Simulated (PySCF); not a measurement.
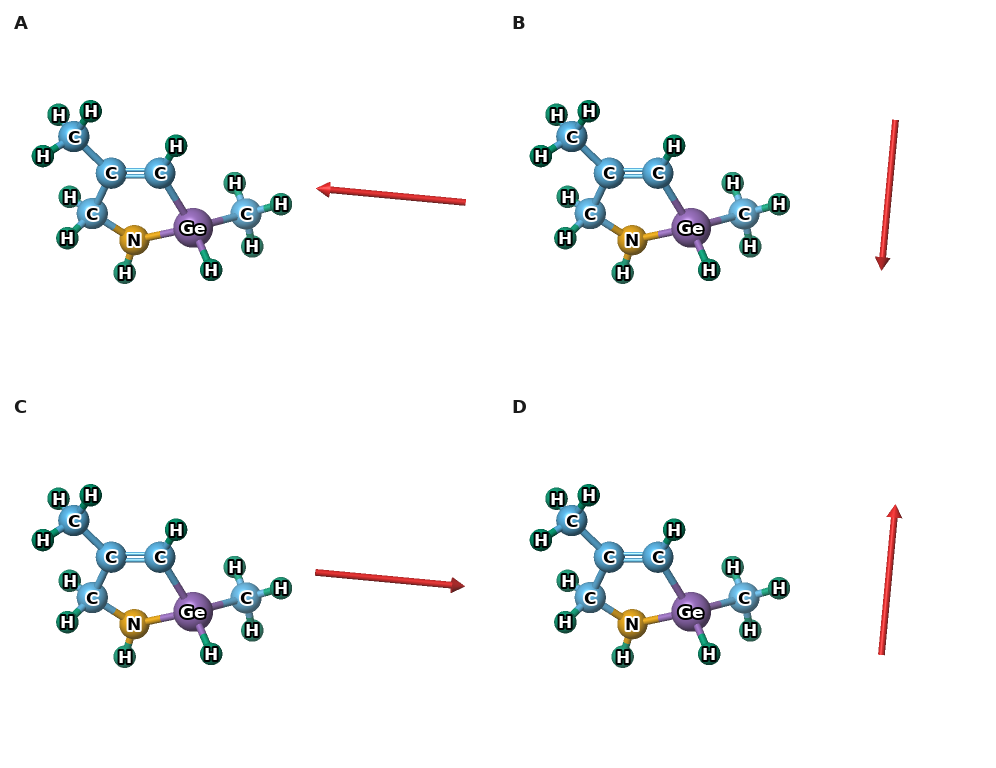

The same molecule four times, each with an arrow. Computed geometry: GFN2-xTB optimisation. No frequency run is at hand to confirm it as a minimum. Level of theory: B3LYP/def2-SVPD, gas phase (PySCF 2.14.0).

**Which arrow points along the dipole moment, from the negative to the positive end?**

A. The dipole moment is 0.71 D.

The geometry is semi-empirical. Around Ge such bond lengths and angles can be off by a tenth of an ångström or more and by several degrees, and values that hang on the shape move with them.

Run time: the TDDFT B3LYP/def2-SVPD run behind this (18 atoms in its input) needed 53 s of wall time on one thread of Arm Neoverse V2, with a peak memory of 0.97 GiB. The host was shared with other jobs.
